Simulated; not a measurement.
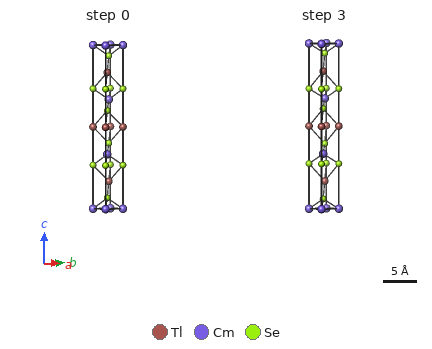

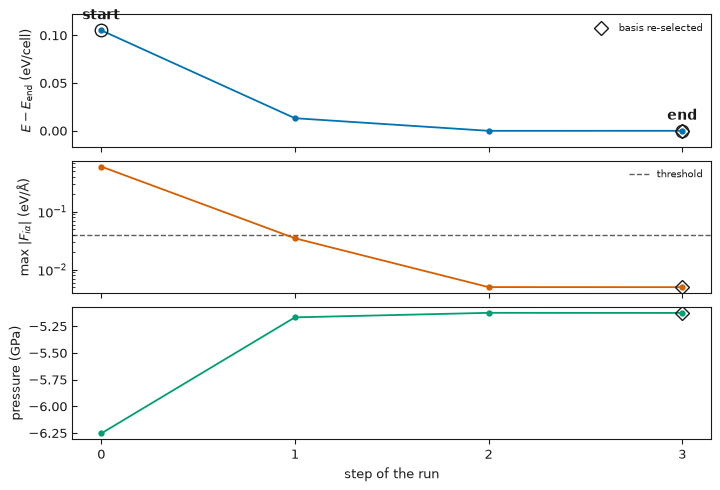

First and last geometry of a relaxation of crystalline CmTlSe$_{2}$ (built on the NaFeO2 type) (coarse preliminary run), with the history of the run. A ball-and-stick model of the conventional cell (3 times the calculation's cell), seen from a free direction. Lengths and directions refer to the drawn axes.

Theory: DFT PBE, scalar-relativistic, plane waves, PAW.

Input file:
```yaml
crystal:
  lattice:
    - [2.3265888551, 1.3432567017, 8.4464053653]
    - [-2.3265888551, 1.3432567017, 8.4464053653]
    - [0.0, -2.6865134036, 8.4464053653]
  atoms:
    - { symbol: Tl, position: [0.5, 0.5, 0.5] }
    - { symbol: Cm, position: [0.0, 0.0, 0.0], spin: 7.47 }
    - { symbol: Se, position: [0.2667, 0.2667, 0.2667] }
    - { symbol: Se, position: [0.7333, 0.7333, 0.7333] }
basis:
  ecutwfc: 420
  ecutrho_ratio: 4
kpoints:
  mp_grid: { grid: [6, 6, 6] }
hamiltonian:
  xc: pbe
scf:
  occupations: { method: gaussian, width: 0.05 }
  lower_state_search: "off"
output:
  forces: true
  stress: true
  eigenvalues: true
  populations: true
magnetization:
  spin_polarized: true
relax:
  f_tol: 0.04
  max_steps: 40
  cell: { stress_tol: 0.4, fix: [volume] }
checkpoint:
  read: start.run
  write: ck
  compress: false
  write_wavefunctions: false
  write_every: 100000
```

Run as
```bash
dft run input.yaml --threads 2 --pin off --max-ram 3072MiB --backend cpu --events-out ev --progress --plain --runs-dir out
```

**Did the run converge, and what did it change?**

It converged. Over 2 accepted moves (3 points after the start) the energy falls by 0.105 eV per cell of the calculation. Largest force component: 0.6 eV/Å at the start, 0.005 eV/Å at the end. The pressure goes from −6.25 to −5.12 GPa. At 1 point the geometry stayed and the basis and grid were re-selected for the new cell (energy shift of less than 0.05 meV per cell of the calculation at most each time). The largest moves relative to the cell, 0.17 Å, are those of Se3 and Se4. Se4 goes along −c. Cm and Tl stay in place. The drawn cell changes at constant volume: a = b 4.653 → 4.631 Å (−0.5 %), c 25.339 → 25.585 Å (+1.0 %). Near-neighbour distances that change, for instance: Tl1–Se3 3.694 → 3.818 Å, Cm2–Se3 3.173 → 3.085 Å. Among the angles between lasting bonds that change: Cm2–Se4–Cm2 94.3° → 97.3°, Se3–Cm2–Se4 85.7° → 82.7°, Se3–Cm2–Se3 94.3° → 97.3°. The space group stays R-3m (No. 166). The run may lie on a higher electronic state than the lowest, so the end point isn't shown to be the ground-state structure.

```
step  E − E(0), meV/atom  largest force component, eV/Å  pressure, GPa                      note
   0                0.00                         0.6036          -6.25                          
   1              -23.03                         0.0350          -5.17                          
   2              -26.34                         0.0050          -5.12                          
   3              -26.33                         0.0050          -5.12  same geometry, new basis
```

Timing: the PBE fixed-volume relaxation behind this (4 atoms in its input) needed 91 s (wall time) on 2 threads of Arm Neoverse N1, with a peak memory of 0.67 GiB. The host was shared with other jobs. The program was a development build.
